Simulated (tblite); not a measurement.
**Frequency calculation, with input and output: C3H15BN2Si3**

The run: frequency calculation of C3H15BN2Si3. Method and program: GFN2-xTB harmonic vibrations, gas phase (tblite 0.8.0).

It belongs to a series of runs on one base structure; here: H on C replaced by NHSiH3.

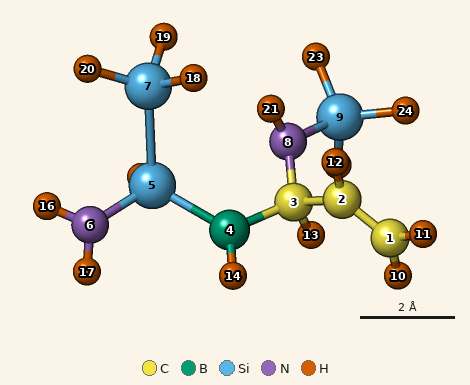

Fig. 1: The structure as given in the input (ball-and-stick view, seen at a tilt; atoms are numbered from 1 in the order of the input).

The input:
```
{"job": {"kind": "ir", "xc": "GFN2-xTB", "basis": "xTB"}, "charge": 0, "multiplicity": 1}
C     -2.989033     0.214952    -1.737852
C     -1.835553     0.516269    -1.171243
C     -1.075685    -0.366678    -0.215183
B      0.175968    -1.046917    -0.905530
Si     1.908167    -0.958526    -0.022717
N      3.102597    -1.723295    -1.032814
Si     2.707140     1.214519     0.229113
N     -0.765261     0.352819     1.020278
Si    -1.917205     0.569679     2.274766
H     -3.484715    -0.723121    -1.547672
H     -3.483320     0.885792    -2.420669
H     -1.359238     1.468710    -1.372426
H     -1.749930    -1.187385     0.071914
H     -0.015073    -1.533062    -1.955387
H      1.905893    -1.567531     1.337217
H      4.070527    -1.704435    -0.754657
H      2.897181    -2.620496    -1.442136
H      2.043034     2.176641    -0.666156
H      2.474790     1.741638     1.578729
H      4.142229     1.384215    -0.021391
H     -0.119640     1.110170     0.852183
H     -2.326458    -0.782820     2.665010
H     -1.187659     1.272710     3.326813
H     -3.130493     1.325915     1.917366
```

The first line tells a small driver script what to run in tblite; the rest is the geometry in Å.

Hardware: 1 CPU thread, shared host.

Command:
```bash
OMP_NUM_THREADS=1 python <driver script> task.json out
```

Output:
```
mode    cm-1     km/mol
  1       9.1      0.51
  2      32.4      1.01
  3      46.1      0.03
  4      54.3      0.01
  5      67.8      0.32
  6      87.9      0.77
  7     111.6      0.93
  8     135.3      0.69
  9     161.0      1.31
 10     173.8      2.12
 11     201.3      4.39
 12     230.6     13.90
 13     240.4      2.96
 14     333.0      2.97
 15     372.3      1.93
 16     420.8     21.49
 17     424.6     22.72
 18     435.6     10.55
 19     483.6      0.90
 20     506.7    113.29
 21     528.3    170.50
 22     563.4     38.92
 23     574.0     46.31
 24     597.8     98.21
 25     643.1     40.99
 26     657.5     68.92
 27     678.7     79.00
 28     701.0     72.79
 29     751.4    181.66
 30     787.1    489.88
 31     802.8    267.66
 32     810.7     79.01
 33     818.5    196.63
 34     825.7    211.53
 35     829.2    144.15
 36     834.2    150.68
 37     854.4    159.43
 38     885.7     28.01
 39     925.7     43.67
 40     940.4     62.04
 41    1021.5     12.35
 42    1034.8      9.64
 43    1111.6     74.22
 44    1130.7     95.20
 45    1160.7     16.66
 46    1208.3      8.35
 47    1292.0      6.59
 48    1362.4     49.07
 49    1414.0      6.72
 50    1542.5     39.97
 51    1702.5     26.51
 52    2015.2    314.72
 53    2160.1    313.26
 54    2170.2    444.72
 55    2214.9    398.10
 56    2222.3    225.90
 57    2233.3    211.20
 58    2277.2    317.24
 59    2628.7    124.59
 60    2870.6     20.40
 61    3039.0     32.29
 62    3094.1     24.03
 63    3117.3     48.40
 64    3436.4      5.19
 65    3469.6      0.04
 66    3499.5      1.34
```

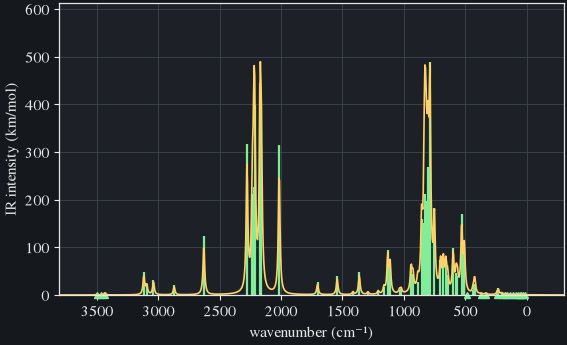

Fig. 2: Harmonic infrared spectrum, unscaled: sticks (degenerate modes added up, dark ones marked on the axis) with a Lorentzian envelope of 16 cm⁻¹ full width, scaled to the tallest stick. 66 modes from 9 to 3500 cm⁻¹, none imaginary. The strongest line is at 787 cm⁻¹ (490 km/mol).

Results in brief:

```csv
quantity,value
outcome,converged
total energy,−715.6863 eV
zero-point energy,105.7420 kcal/mol
wall time,2.7 s
peak memory,0.19 GiB
```

Hardware: one thread of Arm Neoverse N1. The machine was shared with other jobs.
